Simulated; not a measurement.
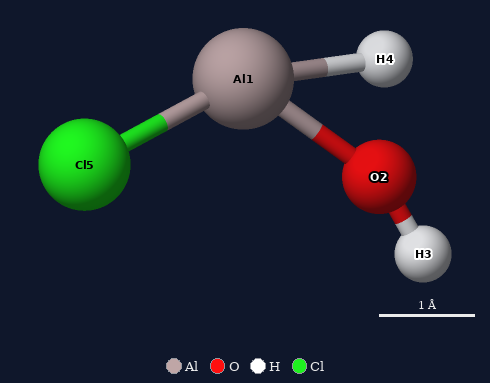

Fig. 1: The input geometry (ball-and-stick view, seen at a tilt; atoms are numbered from 1 in the order of the input). Sticks mark near contacts. Bond lengths as drawn: Al–Cl 2.12 Å, Al–H 1.71 Å, Al–O 1.80 Å and H–O 0.95 Å.

# Molecular dynamics, with input and output: AlH2ClO (part 1 of 3)

System: AlH2ClO.
Method: RHF/def2-SVP.

It belongs to a series of runs on one base structure; here: dynamics from the highest image of the converged band. Figures and captions count atoms from 1; the log counts them from 0 in places.

## Input file
```yaml
crystal:
  periodic: [false, false, false]
  atoms:
    - { symbol: Al, position_ang: [0.208456, 0.096804, -0.449669] }
    - { symbol: O, position_ang: [0.735197, -0.058486, 1.260295] }
    - { symbol: H, position_ang: [0.668201, -0.337185, 2.168613] }
    - { symbol: H, position_ang: [1.709354, -0.065987, 0.349343] }
    - { symbol: Cl, position_ang: [-1.875306, 0.083455, -0.846185] }
basis:
  gaussian: { orbitals: def2-SVP }
hamiltonian:
  xc: hf
md:
  timestep: 0.5
  n_steps: 200
  ensemble: nve
  temperature: 100.0
  initial_velocities: maxwell_boltzmann
  seed: 2785
```

Machine: 1 thread of Arm Neoverse V1, 24 GiB of memory available, shared host.

Launched with:
```bash
dft run input.yaml --threads 1 --pin off --max-ram 2048MiB --backend cpu --events-out ev --progress --plain --runs-dir out
```

## The program's output
```
Engine: dft, aarch64-unknown-linux-gnu
Functional definition: HF
  exchange = exact_x
  correlation = 0
591 factors; integrals over basis functions are off by at most 2.9e-4 eV
mean field evaluation 1: about -21144.8743 eV, gradient 3.3e1 eV
mean field evaluation 2: about -21144.8769 eV, gradient 3.3e1 eV
mean field evaluation 4: about -21147.2271 eV, gradient 2.3e0 eV
mean field evaluation 8: about -21147.2545 eV, gradient 4.6e-4 eV
mean field -21147.25452378 eV, -777.1472696251 hartree, gradient 9.3e-6 eV, S^2 0.000000; 0 other end points of the search recorded, 0 dependent functions left out
the calculation of the forces begins
reference -21147.25452378 eV, -777.1472696251 hartree; 20, 20 occupied and 40, 40 virtual orbitals, 591 factors
md step     0: t =     0.00 fs  T =   100.0 K  F+E_penalty+E_count = -21147.25452378 eV  E_kin = 0.038778 eV  conserved = -21147.21574578 eV  (29 SCF iters)
these checks for a lower state are left out or cut short: starts, cluster_reference, orbital_swaps, neighbouring_geometries, increment
591 factors; integrals over basis functions are off by at most 3.0e-4 eV
mean field evaluation 16: about -21147.2538 eV, gradient 7.1e-5 eV
mean field -21147.25375924 eV, -777.1472415285 hartree, gradient 7.1e-5 eV, S^2 0.000000; 0 other end points of the search recorded, 0 dependent functions left out
the calculation of the forces begins
reference -21147.25375924 eV, -777.1472415285 hartree; 20, 20 occupied and 40, 40 virtual orbitals, 591 factors
md step     1: t =     0.50 fs  T =    98.1 K  F+E_penalty+E_count = -21147.25375924 eV  E_kin = 0.038047 eV  conserved = -21147.21571184 eV  (25 SCF iters)
[... from here on the SCF iterations and repeated set-up lines of each step are left out, up to the last step ...]
md step     2: t =     1.00 fs  T =    93.6 K  F+E_penalty+E_count = -21147.25192232 eV  E_kin = 0.036285 eV  conserved = -21147.21563742 eV  (25 SCF iters)
md step     3: t =     1.50 fs  T =    89.2 K  F+E_penalty+E_count = -21147.25015633 eV  E_kin = 0.034596 eV  conserved = -21147.21556067 eV  (25 SCF iters)
md step     4: t =     2.00 fs  T =    88.0 K  F+E_penalty+E_count = -21147.24965451 eV  E_kin = 0.034139 eV  conserved = -21147.21551510 eV  (25 SCF iters)
md step     5: t =     2.50 fs  T =    91.8 K  F+E_penalty+E_count = -21147.25113225 eV  E_kin = 0.035616 eV  conserved = -21147.21551601 eV  (25 SCF iters)
md step     6: t =     3.00 fs  T =   100.6 K  F+E_penalty+E_count = -21147.25458417 eV  E_kin = 0.039029 eV  conserved = -21147.21555499 eV  (25 SCF iters)
md step     7: t =     3.50 fs  T =   113.0 K  F+E_penalty+E_count = -21147.25941889 eV  E_kin = 0.043817 eV  conserved = -21147.21560187 eV  (25 SCF iters)
md step     8: t =     4.00 fs  T =   127.2 K  F+E_penalty+E_count = -21147.26493891 eV  E_kin = 0.049324 eV  conserved = -21147.21561445 eV  (24 SCF iters)
md step     9: t =     4.50 fs  T =   143.0 K  F+E_penalty+E_count = -21147.27100177 eV  E_kin = 0.055445 eV  conserved = -21147.21555646 eV  (24 SCF iters)
md step    10: t =     5.00 fs  T =   162.9 K  F+E_penalty+E_count = -21147.27857524 eV  E_kin = 0.063157 eV  conserved = -21147.21541863 eV  (24 SCF iters)
md step    11: t =     5.50 fs  T =   192.5 K  F+E_penalty+E_count = -21147.28986831 eV  E_kin = 0.074639 eV  conserved = -21147.21522901 eV  (24 SCF iters)
md step    12: t =     6.00 fs  T =   239.5 K  F+E_penalty+E_count = -21147.30789974 eV  E_kin = 0.092862 eV  conserved = -21147.21503802 eV  (24 SCF iters)
md step    13: t =     6.50 fs  T =   311.7 K  F+E_penalty+E_count = -21147.33574423 eV  E_kin = 0.120861 eV  conserved = -21147.21488296 eV  (24 SCF iters)
md step    14: t =     7.00 fs  T =   415.8 K  F+E_penalty+E_count = -21147.37599395 eV  E_kin = 0.161235 eV  conserved = -21147.21475926 eV  (24 SCF iters)
md step    15: t =     7.50 fs  T =   557.6 K  F+E_penalty+E_count = -21147.43085358 eV  E_kin = 0.216226 eV  conserved = -21147.21462802 eV  (24 SCF iters)
md step    16: t =     8.00 fs  T =   743.5 K  F+E_penalty+E_count = -21147.50275815 eV  E_kin = 0.288303 eV  conserved = -21147.21445503 eV  (23 SCF iters)
md step    17: t =     8.50 fs  T =   981.7 K  F+E_penalty+E_count = -21147.59493609 eV  E_kin = 0.380688 eV  conserved = -21147.21424840 eV  (22 SCF iters)
md step    18: t =     9.00 fs  T =  1282.4 K  F+E_penalty+E_count = -21147.71134241 eV  E_kin = 0.497275 eV  conserved = -21147.21406768 eV  (23 SCF iters)
md step    19: t =     9.50 fs  T =  1655.1 K  F+E_penalty+E_count = -21147.85580077 eV  E_kin = 0.641799 eV  conserved = -21147.21400202 eV  (23 SCF iters)
md step    20: t =    10.00 fs  T =  2105.6 K  F+E_penalty+E_count = -21148.03065687 eV  E_kin = 0.816524 eV  conserved = -21147.21413269 eV  (22 SCF iters)
md step    21: t =    10.50 fs  T =  2632.9 K  F+E_penalty+E_count = -21148.23549479 eV  E_kin = 1.020996 eV  conserved = -21147.21449848 eV  (23 SCF iters)
md step    22: t =    11.00 fs  T =  3227.0 K  F+E_penalty+E_count = -21148.46645333 eV  E_kin = 1.251378 eV  conserved = -21147.21507574 eV  (22 SCF iters)
md step    23: t =    11.50 fs  T =  3869.9 K  F+E_penalty+E_count = -21148.71646590 eV  E_kin = 1.500684 eV  conserved = -21147.21578171 eV  (22 SCF iters)
md step    24: t =    12.00 fs  T =  4538.4 K  F+E_penalty+E_count = -21148.97640151 eV  E_kin = 1.759897 eV  conserved = -21147.21650432 eV  (28 SCF iters)
md step    25: t =    12.50 fs  T =  5208.0 K  F+E_penalty+E_count = -21149.23669610 eV  E_kin = 2.019549 eV  conserved = -21147.21714701 eV  (22 SCF iters)
md step    26: t =    13.00 fs  T =  5856.7 K  F+E_penalty+E_count = -21149.48879222 eV  E_kin = 2.271119 eV  conserved = -21147.21767327 eV  (22 SCF iters)
md step    27: t =    13.50 fs  T =  6466.6 K  F+E_penalty+E_count = -21149.72572481 eV  E_kin = 2.507608 eV  conserved = -21147.21811701 eV  (22 SCF iters)
md step    28: t =    14.00 fs  T =  7022.4 K  F+E_penalty+E_count = -21149.94168241 eV  E_kin = 2.723142 eV  conserved = -21147.21854083 eV  (22 SCF iters)
md step    29: t =    14.50 fs  T =  7509.9 K  F+E_penalty+E_count = -21150.13113624 eV  E_kin = 2.912170 eV  conserved = -21147.21896642 eV  (22 SCF iters)
md step    30: t =    15.00 fs  T =  7914.8 K  F+E_penalty+E_count = -21150.28853419 eV  E_kin = 3.069194 eV  conserved = -21147.21934013 eV  (22 SCF iters)
md step    31: t =    15.50 fs  T =  8225.0 K  F+E_penalty+E_count = -21150.40906812 eV  E_kin = 3.189501 eV  conserved = -21147.21956762 eV  (22 SCF iters)
md step    32: t =    16.00 fs  T =  8433.8 K  F+E_penalty+E_count = -21150.49002575 eV  E_kin = 3.270440 eV  conserved = -21147.21958546 eV  (22 SCF iters)
md step    33: t =    16.50 fs  T =  8541.7 K  F+E_penalty+E_count = -21150.53170938 eV  E_kin = 3.312306 eV  conserved = -21147.21940322 eV  (22 SCF iters)
md step    34: t =    17.00 fs  T =  8556.9 K  F+E_penalty+E_count = -21150.53729336 eV  E_kin = 3.318202 eV  conserved = -21147.21909097 eV  (22 SCF iters)
md step    35: t =    17.50 fs  T =  8492.0 K  F+E_penalty+E_count = -21150.51176081 eV  E_kin = 3.293022 eV  conserved = -21147.21873924 eV  (32 SCF iters)
md step    36: t =    18.00 fs  T =  8360.7 K  F+E_penalty+E_count = -21150.46051389 eV  E_kin = 3.242094 eV  conserved = -21147.21842033 eV  (31 SCF iters)
md step    37: t =    18.50 fs  T =  8175.0 K  F+E_penalty+E_count = -21150.38825529 eV  E_kin = 3.170084 eV  conserved = -21147.21817103 eV  (32 SCF iters)
md step    38: t =    19.00 fs  T =  7943.9 K  F+E_penalty+E_count = -21150.29847281 eV  E_kin = 3.080491 eV  conserved = -21147.21798166 eV  (31 SCF iters)
md step    39: t =    19.50 fs  T =  7674.0 K  F+E_penalty+E_count = -21150.19362669 eV  E_kin = 2.975819 eV  conserved = -21147.21780728 eV  (32 SCF iters)
md step    40: t =    20.00 fs  T =  7370.9 K  F+E_penalty+E_count = -21150.07587683 eV  E_kin = 2.858284 eV  conserved = -21147.21759308 eV  (32 SCF iters)
md step    41: t =    20.50 fs  T =  7041.8 K  F+E_penalty+E_count = -21149.94796072 eV  E_kin = 2.730651 eV  conserved = -21147.21730936 eV  (31 SCF iters)
md step    42: t =    21.00 fs  T =  6696.3 K  F+E_penalty+E_count = -21149.81367510 eV  E_kin = 2.596695 eV  conserved = -21147.21698020 eV  (32 SCF iters)
md step    43: t =    21.50 fs  T =  6346.0 K  F+E_penalty+E_count = -21149.67753042 eV  E_kin = 2.460850 eV  conserved = -21147.21668035 eV  (31 SCF iters)
md step    44: t =    22.00 fs  T =  6001.3 K  F+E_penalty+E_count = -21149.54366589 eV  E_kin = 2.327182 eV  conserved = -21147.21648363 eV  (31 SCF iters)
md step    45: t =    22.50 fs  T =  5669.1 K  F+E_penalty+E_count = -21149.41477590 eV  E_kin = 2.198372 eV  conserved = -21147.21640432 eV  (34 SCF iters)
md step    46: t =    23.00 fs  T =  5352.3 K  F+E_penalty+E_count = -21149.29190770 eV  E_kin = 2.075523 eV  conserved = -21147.21638483 eV  (32 SCF iters)
md step    47: t =    23.50 fs  T =  5051.7 K  F+E_penalty+E_count = -21149.17530497 eV  E_kin = 1.958961 eV  conserved = -21147.21634418 eV  (32 SCF iters)
md step    48: t =    24.00 fs  T =  4769.1 K  F+E_penalty+E_count = -21149.06560313 eV  E_kin = 1.849366 eV  conserved = -21147.21623725 eV  (32 SCF iters)
md step    49: t =    24.50 fs  T =  4508.8 K  F+E_penalty+E_count = -21148.96451788 eV  E_kin = 1.748417 eV  conserved = -21147.21610086 eV  (31 SCF iters)
md step    50: t =    25.00 fs  T =  4277.1 K  F+E_penalty+E_count = -21148.87452768 eV  E_kin = 1.658583 eV  conserved = -21147.21594490 eV  (32 SCF iters)
md step    51: t =    25.50 fs  T =  4080.5 K  F+E_penalty+E_count = -21148.79817226 eV  E_kin = 1.582323 eV  conserved = -21147.21584942 eV  (31 SCF iters)
md step    52: t =    26.00 fs  T =  3922.8 K  F+E_penalty+E_count = -21148.73705241 eV  E_kin = 1.521202 eV  conserved = -21147.21584994 eV  (32 SCF iters)
md step    53: t =    26.50 fs  T =  3804.6 K  F+E_penalty+E_count = -21148.69130480 eV  E_kin = 1.475336 eV  conserved = -21147.21596865 eV  (32 SCF iters)
md step    54: t =    27.00 fs  T =  3722.1 K  F+E_penalty+E_count = -21148.65950197 eV  E_kin = 1.443372 eV  conserved = -21147.21612988 eV  (32 SCF iters)
md step    55: t =    27.50 fs  T =  3669.6 K  F+E_penalty+E_count = -21148.63930319 eV  E_kin = 1.423000 eV  conserved = -21147.21630364 eV  (32 SCF iters)
md step    56: t =    28.00 fs  T =  3640.6 K  F+E_penalty+E_count = -21148.62818830 eV  E_kin = 1.411741 eV  conserved = -21147.21644711 eV  (32 SCF iters)
md step    57: t =    28.50 fs  T =  3629.9 K  F+E_penalty+E_count = -21148.62414236 eV  E_kin = 1.407599 eV  conserved = -21147.21654347 eV  (32 SCF iters)
md step    58: t =    29.00 fs  T =  3633.7 K  F+E_penalty+E_count = -21148.62573289 eV  E_kin = 1.409071 eV  conserved = -21147.21666234 eV  (32 SCF iters)
md step    59: t =    29.50 fs  T =  3647.2 K  F+E_penalty+E_count = -21148.63123877 eV  E_kin = 1.414303 eV  conserved = -21147.21693567 eV  (32 SCF iters)
md step    60: t =    30.00 fs  T =  3661.1 K  F+E_penalty+E_count = -21148.63712706 eV  E_kin = 1.419699 eV  conserved = -21147.21742818 eV  (32 SCF iters)
md step    61: t =    30.50 fs  T =  3658.7 K  F+E_penalty+E_count = -21148.63692477 eV  E_kin = 1.418764 eV  conserved = -21147.21816110 eV  (31 SCF iters)
md step    62: t =    31.00 fs  T =  3615.3 K  F+E_penalty+E_count = -21148.62102952 eV  E_kin = 1.401958 eV  conserved = -21147.21907149 eV  (32 SCF iters)
md step    63: t =    31.50 fs  T =  3501.6 K  F+E_penalty+E_count = -21148.57786849 eV  E_kin = 1.357852 eV  conserved = -21147.22001639 eV  (32 SCF iters)
md step    64: t =    32.00 fs  T =  3289.5 K  F+E_penalty+E_count = -21148.49636428 eV  E_kin = 1.275610 eV  conserved = -21147.22075426 eV  (33 SCF iters)
md step    65: t =    32.50 fs  T =  2963.3 K  F+E_penalty+E_count = -21148.36995913 eV  E_kin = 1.149096 eV  conserved = -21147.22086281 eV  (33 SCF iters)
md step    66: t =    33.00 fs  T =  2535.1 K  F+E_penalty+E_count = -21148.20285264 eV  E_kin = 0.983045 eV  conserved = -21147.21980783 eV  (33 SCF iters)
md step    67: t =    33.50 fs  T =  2064.0 K  F+E_penalty+E_count = -21148.01757565 eV  E_kin = 0.800392 eV  conserved = -21147.21718368 eV  (34 SCF iters)
md step    68: t =    34.00 fs  T =  1666.8 K  F+E_penalty+E_count = -21147.85965852 eV  E_kin = 0.646347 eV  conserved = -21147.21331188 eV  (32 SCF iters)
md step    69: t =    34.50 fs  T =  1498.8 K  F+E_penalty+E_count = -21147.79095784 eV  E_kin = 0.581212 eV  conserved = -21147.20974592 eV  (34 SCF iters)
md step    70: t =    35.00 fs  T =  1694.2 K  F+E_penalty+E_count = -21147.86571016 eV  E_kin = 0.656981 eV  conserved = -21147.20872935 eV  (34 SCF iters)
md step    71: t =    35.50 fs  T =  2287.7 K  F+E_penalty+E_count = -21148.09851668 eV  E_kin = 0.887142 eV  conserved = -21147.21137439 eV  (34 SCF iters)
md step    72: t =    36.00 fs  T =  3179.8 K  F+E_penalty+E_count = -21148.44947974 eV  E_kin = 1.233057 eV  conserved = -21147.21642282 eV  (34 SCF iters)
md step    73: t =    36.50 fs  T =  4180.2 K  F+E_penalty+E_count = -21148.84234600 eV  E_kin = 1.621014 eV  conserved = -21147.22133204 eV  (34 SCF iters)
md step    74: t =    37.00 fs  T =  5097.0 K  F+E_penalty+E_count = -21149.20080271 eV  E_kin = 1.976497 eV  conserved = -21147.22430549 eV  (32 SCF iters)
md step    75: t =    37.50 fs  T =  5802.5 K  F+E_penalty+E_count = -21149.47517132 eV  E_kin = 2.250104 eV  conserved = -21147.22506691 eV  (32 SCF iters)
md step    76: t =    38.00 fs  T =  6249.8 K  F+E_penalty+E_count = -21149.64783483 eV  E_kin = 2.423534 eV  conserved = -21147.22430073 eV  (32 SCF iters)
md step    77: t =    38.50 fs  T =  6450.8 K  F+E_penalty+E_count = -21149.72435230 eV  E_kin = 2.501506 eV  conserved = -21147.22284610 eV  (32 SCF iters)
md step    78: t =    39.00 fs  T =  6447.9 K  F+E_penalty+E_count = -21149.72162260 eV  E_kin = 2.500354 eV  conserved = -21147.22126883 eV  (33 SCF iters)
md step    79: t =    39.50 fs  T =  6291.5 K  F+E_penalty+E_count = -21149.65953669 eV  E_kin = 2.439710 eV  conserved = -21147.21982697 eV  (33 SCF iters)
md step    80: t =    40.00 fs  T =  6030.1 K  F+E_penalty+E_count = -21149.55694417 eV  E_kin = 2.338344 eV  conserved = -21147.21860004 eV  (32 SCF iters)
md step    81: t =    40.50 fs  T =  5705.9 K  F+E_penalty+E_count = -21149.43023765 eV  E_kin = 2.212635 eV  conserved = -21147.21760289 eV  (32 SCF iters)
md step    82: t =    41.00 fs  T =  5353.8 K  F+E_penalty+E_count = -21149.29292733 eV  E_kin = 2.076092 eV  conserved = -21147.21683564 eV  (32 SCF iters)
md step    83: t =    41.50 fs  T =  5000.7 K  F+E_penalty+E_count = -21149.15546254 eV  E_kin = 1.939171 eV  conserved = -21147.21629189 eV  (33 SCF iters)
md step    84: t =    42.00 fs  T =  4665.6 K  F+E_penalty+E_count = -21149.02518825 eV  E_kin = 1.809236 eV  conserved = -21147.21595224 eV  (33 SCF iters)
md step    85: t =    42.50 fs  T =  4360.1 K  F+E_penalty+E_count = -21148.90654287 eV  E_kin = 1.690765 eV  conserved = -21147.21577770 eV  (33 SCF iters)
md step    86: t =    43.00 fs  T =  4089.6 K  F+E_penalty+E_count = -21148.80159144 eV  E_kin = 1.585881 eV  conserved = -21147.21570999 eV  (33 SCF iters)
md step    87: t =    43.50 fs  T =  3855.8 K  F+E_penalty+E_count = -21148.71088842 eV  E_kin = 1.495209 eV  conserved = -21147.21567990 eV  (32 SCF iters)
md step    88: t =    44.00 fs  T =  3659.0 K  F+E_penalty+E_count = -21148.63452388 eV  E_kin = 1.418898 eV  conserved = -21147.21562596 eV  (36 SCF iters)
md step    89: t =    44.50 fs  T =  3500.7 K  F+E_penalty+E_count = -21148.57304125 eV  E_kin = 1.357520 eV  conserved = -21147.21552096 eV  (32 SCF iters)
md step    90: t =    45.00 fs  T =  3384.5 K  F+E_penalty+E_count = -21148.52782099 eV  E_kin = 1.312432 eV  conserved = -21147.21538934 eV  (32 SCF iters)
md step    91: t =    45.50 fs  T =  3314.7 K  F+E_penalty+E_count = -21148.50068724 eV  E_kin = 1.285394 eV  conserved = -21147.21529366 eV  (33 SCF iters)
```

Run time: the run behind this (5 atoms in its input) took 1.8 min (wall time) on one thread of Arm Neoverse V1. The machine was shared with other jobs. The program was a development build.
